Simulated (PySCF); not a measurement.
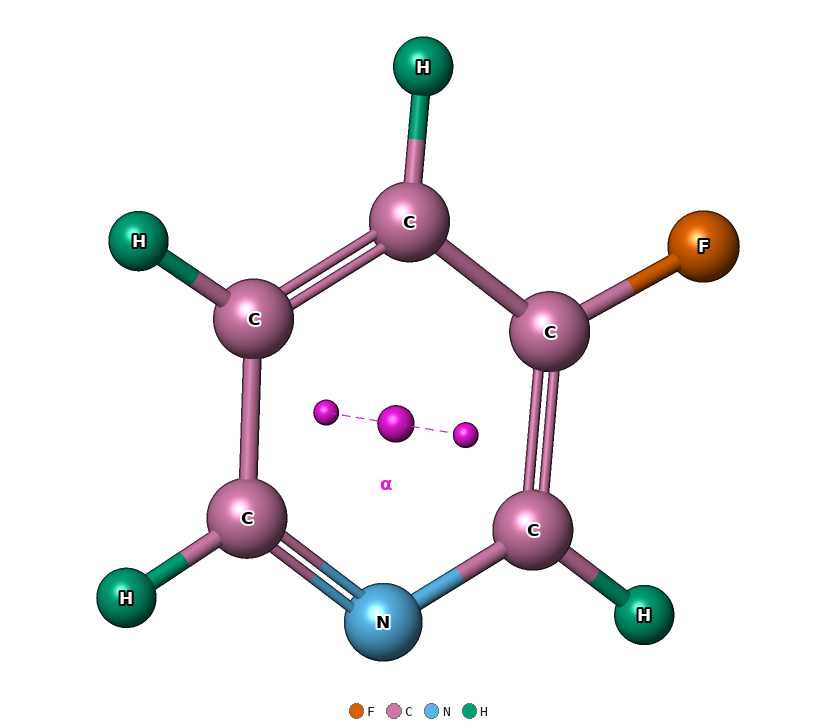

The small points mark where nucleus-independent chemical shifts (NICS) were computed: at the centre of each lettered ring and 1 Å above and below it. Computed geometry: PBE0-D3(BJ)/def2-TZVP optimisation. No frequency run is at hand to confirm it as a minimum. Properties computed with GIAO ωB97X-D/pcSseg-2 NMR shielding, non-relativistic, IEF-PCM chloroform (PySCF 2.14.0).

Give NICS(0), NICS(1) and the out-of-plane component NICS(1)zz for each ring (means of the two sides).

```tsv
ring	members	NICS(0)	NICS(1)	NICS(1)zz
α	C5N	−8.7	−10.2	−29.1
```

Values in ppm.

What do the values say about the ring currents?

Answer. Ring α: diatropic, as in an aromatic ring. NICS is one index among several.

The wB97X-D/pcSseg-2 NMR shielding run behind this (11 atoms in its input) took 40 s of wall time on one thread of Arm Neoverse V2, with a peak memory of 1.4 GiB. The host was shared with other jobs.
